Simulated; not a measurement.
```sh
dft run in.yaml --threads 2 --pin off --events-out ev --progress --plain --max-ram 4352MiB
```

```yaml
crystal:
  periodic: [false, false, false]
  atoms:
    - {symbol: B, position_ang: [1.152799, 0.302751, 1.274962]}
    - {symbol: C, position_ang: [1.084874, -0.963795, 0.466105]}
    - {symbol: C, position_ang: [-0.267817, -1.063845, -0.027477]}
    - {symbol: Al, position_ang: [-0.005240, 0.746989, -0.417802]}
    - {symbol: H, position_ang: [-0.899848, -1.931651, 0.167185]}
    - {symbol: H, position_ang: [1.832563, -1.758491, 0.363382]}
    - {symbol: H, position_ang: [-0.203124, 1.576820, -1.787563]}
basis:
  gaussian: {orbitals: "def2-TZVPPD.json"}
total_charge: -1
hamiltonian: {xc: r2scan, dispersion: d4}
```

Describe the molecule in this file.

Formula C₂H₃AlB⁻. The point group is C1.

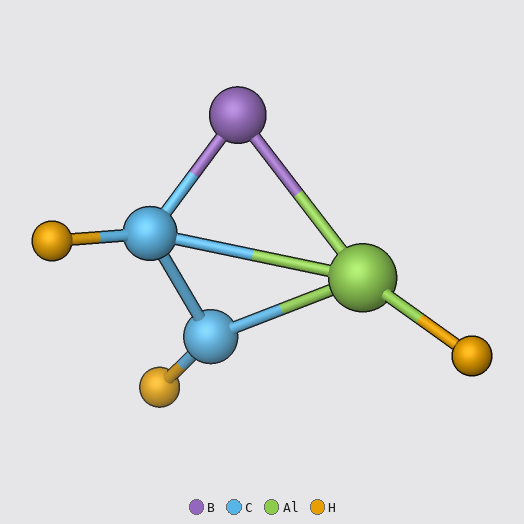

A run of the r2SCAN-D4/def2-TZVPPD calculation behind this (7 atoms in its input) took 6 s of wall time on 2 threads of Arm Neoverse V2. The host was shared with other jobs. The program was a development build.
